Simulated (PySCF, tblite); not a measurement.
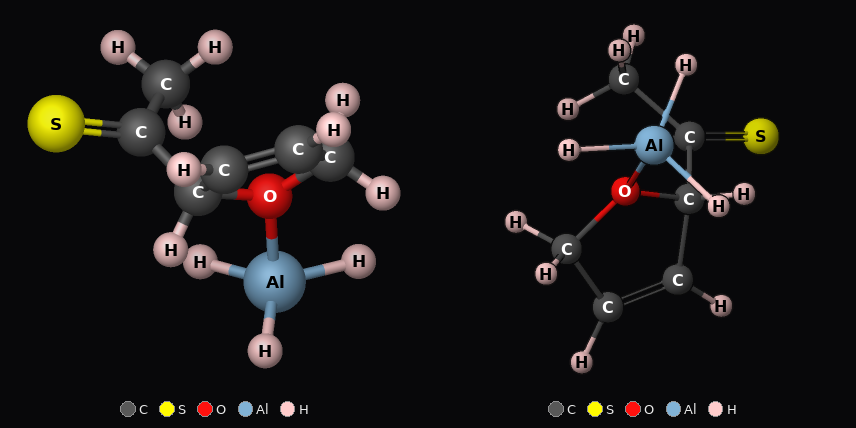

The same structure drawn twice, from different directions.

The computed structure is the end point of a GFN2-xTB optimisation. A GFN2-xTB frequency run at this geometry shows a minimum.

Question: Count the atoms of each element.

Answer: C6H11AlOS, 20 atoms: 6 carbon, 11 hydrogen, 1 aluminium, 1 oxygen and 1 sulfur.

Question: Give a SMILES string for it.

Answer: CC(=S)[C@@H]1C=CC[O+]1[AlH3-]

Question: Name functional groups in it.

Answer: Among them: alkene.

More results for the same structure follow; atom numbers are the same in all pictures, views and colours differ.

Ring current

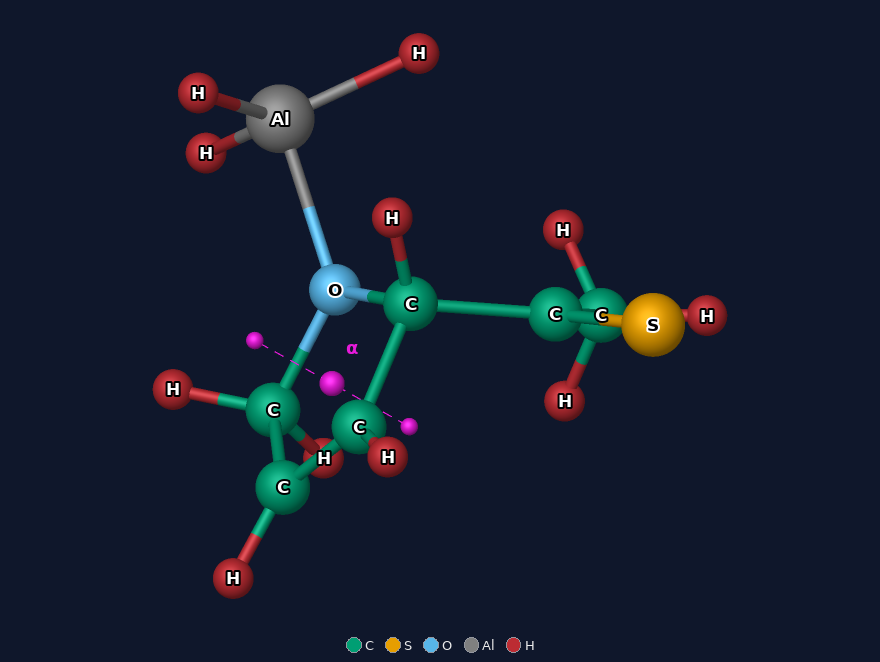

The small points mark where nucleus-independent chemical shifts (NICS) were computed: at the centre of each lettered ring and 1 Å above and below it. A GFN2-xTB frequency run at this geometry shows a minimum. Method: GIAO PBE0/pcSseg-1 NMR shielding, non-relativistic, gas phase (PySCF 2.14.0).

Give NICS(0), NICS(1) and the out-of-plane component NICS(1)zz for each ring (means of the two sides).

| ring | members | NICS(0) | NICS(1) | NICS(1)zz |
| --- | --- | --- | --- | --- |
| α | C4O | −5.4 | −3.4 | −5.0 |

Values in ppm.

Question: What do the values say about the ring currents?

Answer: Ring α: weak, as in a non-aromatic ring. NICS is one index among several.

Electronic properties

A GFN2-xTB frequency run at this geometry shows a minimum. Properties computed with PBE0/pcSseg-1, gas phase (PySCF 2.14.0).

Question: Estimate the dipole moment.

Answer: 4.97 D.

Question: Give the LUMO energy (Kohn–Sham orbital) at this level.

Answer: −2.50 eV.

Question: Estimate the HOMO energy (Kohn–Sham orbital).

Answer: −6.89 eV.

NMR shielding

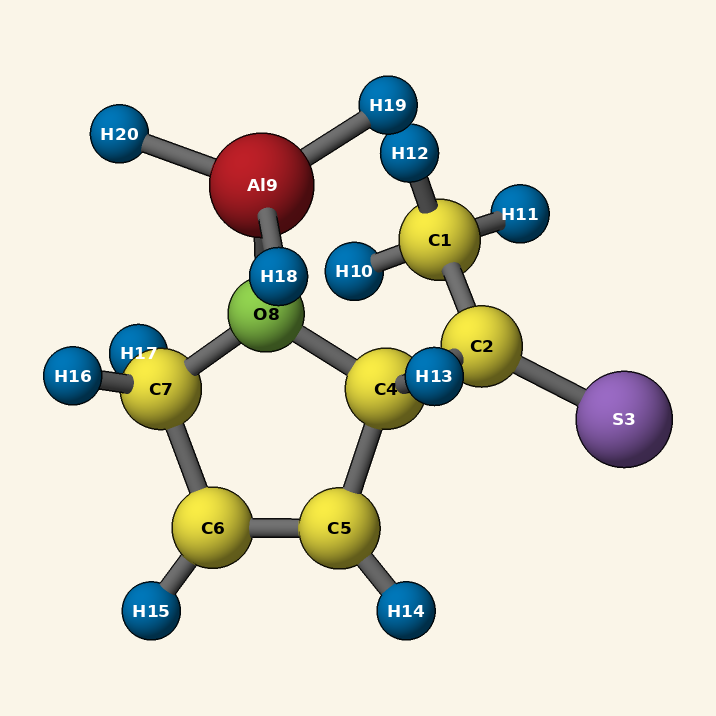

A GFN2-xTB frequency run at this geometry shows a minimum. Properties computed with GIAO PBE0/pcSseg-1 NMR shielding, non-relativistic, gas phase (PySCF 2.14.0). Principal shieldings σ11 ≤ σ22 ≤ σ33, span Ω = σ33 − σ11, skew κ = 3(σiso − σ22)/Ω.

Give the shielding tensors of the O atoms.

| atom | σ11 | σ22 | σ33 | σiso | Ω | κ |
| --- | --- | --- | --- | --- | --- | --- |
| O8 | 216.9 | 284.3 | 346.0 | 282.4 | 129.1 | −0.04 |

Shieldings and span in ppm.

The geometry is semi-empirical. Around Al such bond lengths and angles can be off by a tenth of an ångström or more and by several degrees, and values that hang on the shape move with them.

Wall times with 20 atoms in the input: PBE0/pcSseg-1 NMR shielding in PySCF, 79 s, on one thread of Arm Neoverse V1. The hosts were shared with other jobs, which can slow a run.
